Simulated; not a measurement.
H7NPSbSi (SMILES [SiH3]P[NH][SbH2])

The calculation's input:

```
crystal:
  periodic: [false, false, false]
  atoms:
    - {symbol: Si, position_ang: [-0.805874, 1.893490, 0.083350]}
    - {symbol: P, position_ang: [0.966251, 0.727899, 0.848824]}
    - {symbol: N, position_ang: [1.010225, -0.594888, -0.228440]}
    - {symbol: Sb, position_ang: [-0.406456, -2.051914, -0.403178]}
    - {symbol: H, position_ang: [-0.396164, 2.627310, -1.142359]}
    - {symbol: H, position_ang: [-1.208027, 2.867436, 1.134494]}
    - {symbol: H, position_ang: [-1.973185, 1.032065, -0.257310]}
    - {symbol: H, position_ang: [0.277474, 0.212197, 1.990476]}
    - {symbol: H, position_ang: [1.955862, -0.888697, -0.422941]}
    - {symbol: H, position_ang: [0.138227, -2.586144, -1.938742]}
    - {symbol: H, position_ang: [0.507165, -3.295754, 0.356227]}
basis:
  gaussian: {orbitals: def2-TZVPP}
hamiltonian: {xc: pbe0, dispersion: d4}
output: {orbitals: {seedname: orbitals}}
```

Run with:

```sh
dft run in.yaml --threads 4 --pin off --events-out ev --progress --plain --max-ram 10444MiB
```

Geometry: PBE0-D4/def2-TZVP; core potentials replace the inner electrons of Sb.

Level of theory: RKS PBE0-D4/def2-TZVPP.

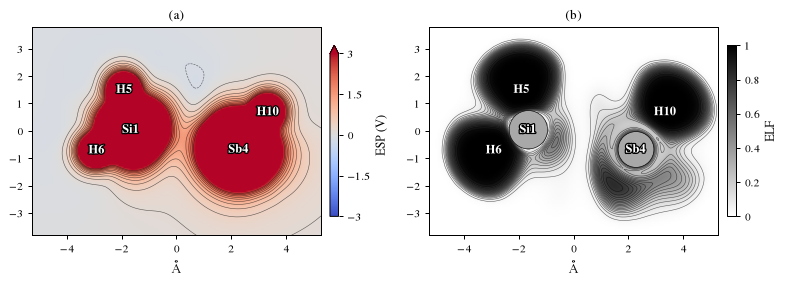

Figure 1. (a) electrostatic potential; (b) ELF on the plane of atoms H5, Si1 and H6. Grey discs cover the atomic cores in the ELF map.

What does the map show?

- Atoms in the plane: Si, Sb and H.
- Si–H (1.49 Å): the ELF climbs to about 1 towards the hydrogen, as it does in any bond to H.
- Sb–H (1.71 Å): the ELF climbs to about 1 towards the hydrogen.
- The ELF also peaks beside Sb4, away from the bonds: lone-pair regions.
- The potential has no marked negative region in this plane.

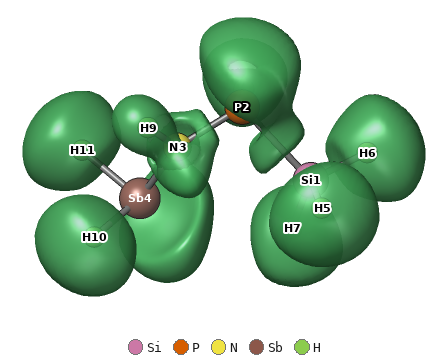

Figure 2. Isosurface of the electron localisation function at 0.75 (green), seen at a tilt. Only the valence region is drawn (cores and ρ < 0.01 e/Å³ removed).

Describe the localisation domains.

At this value the surface marks out five regions around hydrogen nuclei, one lobe on Sb, pointing away from the bonds (lone pairs), one joined region spread over several atoms (H, N), in which their bonds and any lone pairs are merged and one joined region spread over several atoms (H, P), in which their bonds and any lone pairs are merged.


P–N (1.71 Å): the ELF peaks at about 0.90 between the atoms: a polar covalent bond. Sb–N (2.04 Å): the ELF peaks at about 0.85 in the valence shell of N, 0.6 Å from its nucleus, and drops to about 0.15 between the two atoms.

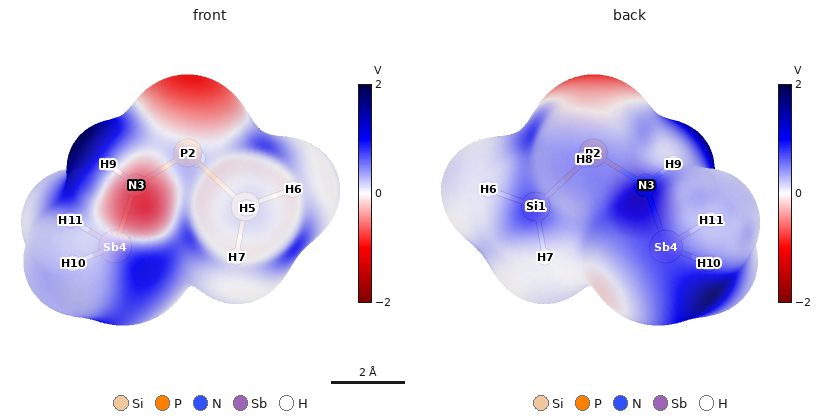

Figure 3. The electrostatic potential painted on the density surface at 0.002 e/bohr³, seen from the front and from behind; red is negative and blue positive.

Which sites attract a positive test charge, and which a negative one?

A positive charge is drawn to the negative regions and a negative charge to the positive ones. The most negative region (about −0.9 V) lies over P2, the most positive (about +1.8 V) over Sb4 and H9.

The PBE0-D4/def2-TZVPP single point behind this (11 atoms in its input) took 2.5 s (wall time) on 4 threads of Intel Xeon 6975P-C. The host was shared with other jobs. The program was a development build.
